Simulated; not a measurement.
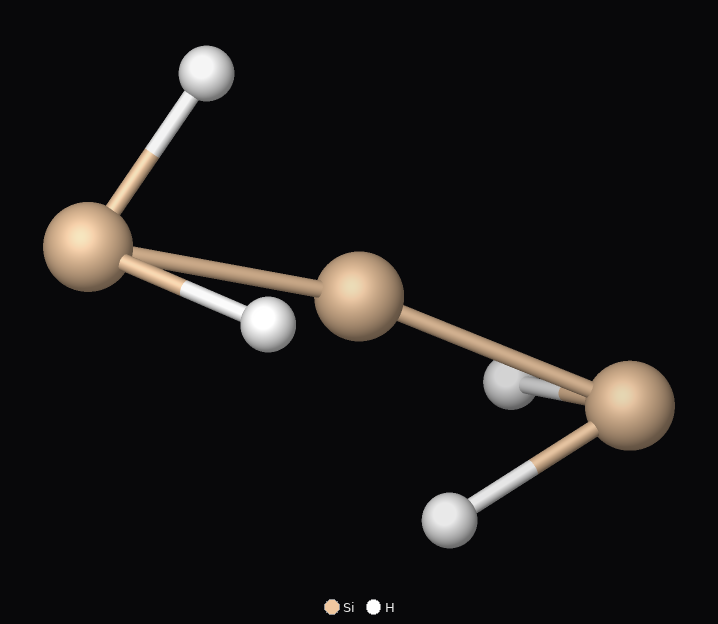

Figure made from data computed with an electronic-structure code.

The picture shows a molecular structure as a ball-and-stick model. Every bond is drawn as one stick, whatever its order.

Describe the molecule.

It has 7 atoms: 3 silicon and 4 hydrogen (Si₃H₄). Coordination, clear cases only: 2 Si trigonal pyramidal.

The run behind this (7 atoms in its input) took 23 s of wall time on 2 threads of Arm Neoverse V1. The host was shared, and the program was a development build.
